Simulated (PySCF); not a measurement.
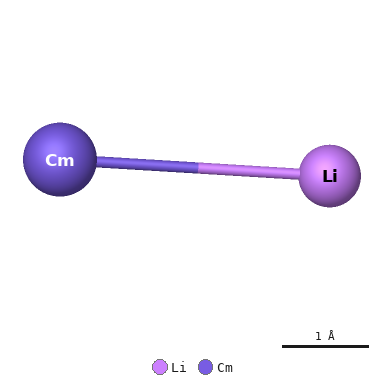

A diatomic species, drawn at its SCS-MP2/ANO-RCC-VDZP (ROHF) bond length. State: neutral, multiplicity 10. Singly occupied orbitals: π↑↑↑ δ↑↑ φ↑↑ σ↑↑. Program: PySCF 2.14.0; spin-free X2C-1e, Gaussian nucleus.

Give the equilibrium distance, the harmonic wavenumber and the dissociation energy to ground-configuration atoms with BHandHLYP/ANO-RCC-VDZP (UKS); HF/ANO-RCC-VDZP (ROHF); MP2/ANO-RCC-VDZP (ROHF); PBE/ANO-RCC-VDZP (UKS); PBE0/ANO-RCC-VDZP (UKS); SCS-MP2/ANO-RCC-VDZP (ROHF); r2SCAN/ANO-RCC-VDZP (UKS); r2SCANh/ANO-RCC-VDZP (UKS).

The species is CmLi.

```
                       level  r_e (Å)  ω_e (cm⁻¹)  D_e (eV)
BHandHLYP/ANO-RCC-VDZP (UKS)    3.278         178      0.28
      HF/ANO-RCC-VDZP (ROHF)    3.898          76      0.03
     MP2/ANO-RCC-VDZP (ROHF)    3.061         236      0.57
      PBE/ANO-RCC-VDZP (UKS)    3.153         235      0.63
     PBE0/ANO-RCC-VDZP (UKS)    3.182         214      0.50
 SCS-MP2/ANO-RCC-VDZP (ROHF)    3.174         203      0.46
   r2SCAN/ANO-RCC-VDZP (UKS)    3.173         205      0.54
  r2SCANh/ANO-RCC-VDZP (UKS)    3.196         192      0.51
```
